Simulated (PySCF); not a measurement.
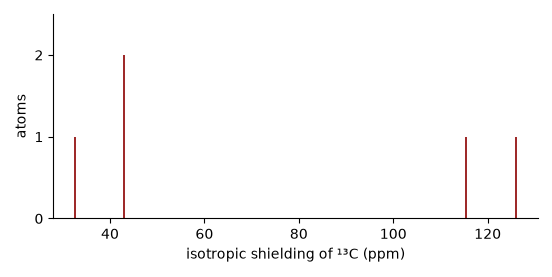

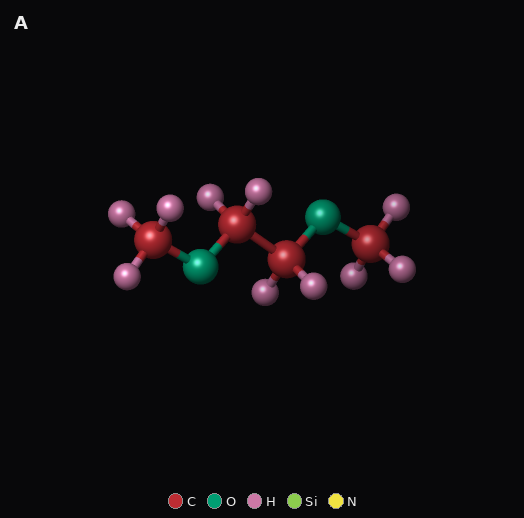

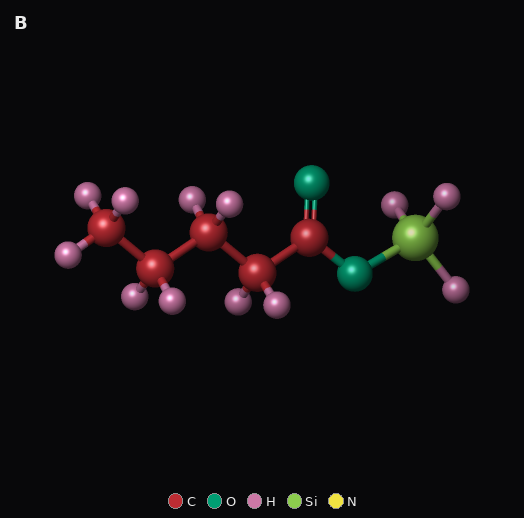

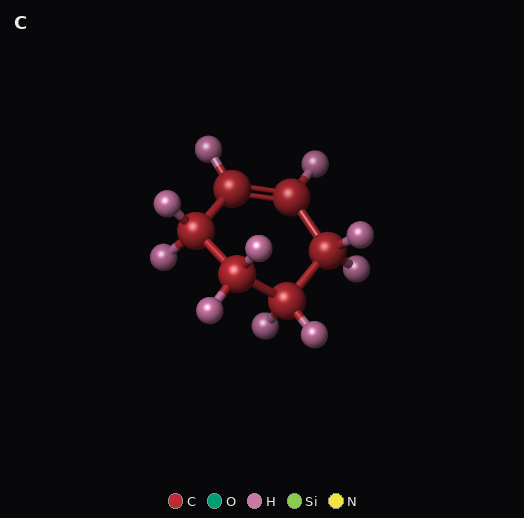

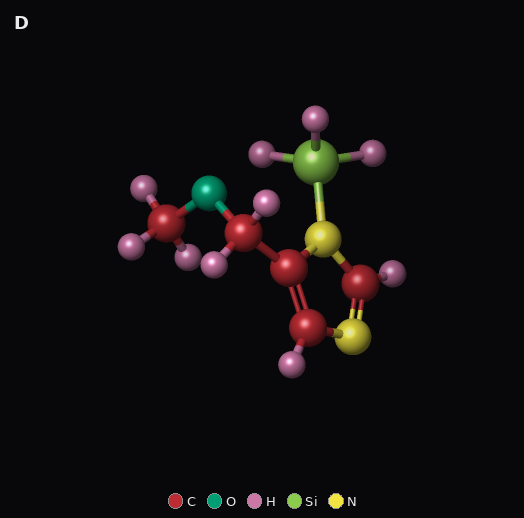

The sticks are computed shieldings of one of the molecules, for one fixed geometry (PBE0-D3(BJ)/def2-SVP) with near-equal lines merged to their mean. Low shielding means a high chemical shift. Method: GIAO CAM-B3LYP/pcSseg-1 NMR shielding, non-relativistic, gas phase (PySCF 2.14.0).

Which molecule gives this pattern?

D, `COCc1cncn1[SiH3]`. Its 5 C atoms give lines at 32.6, 42.9 (2 atoms), 115.4, 125.9 ppm.

Timing: 4 timed runs behind this (CAM-B3LYP/pcSseg-1 NMR shielding; inputs of 16 to 20 atoms) needed 29 to 85 s of wall time each, on one thread of Arm Neoverse N1. The hosts were shared with other jobs.
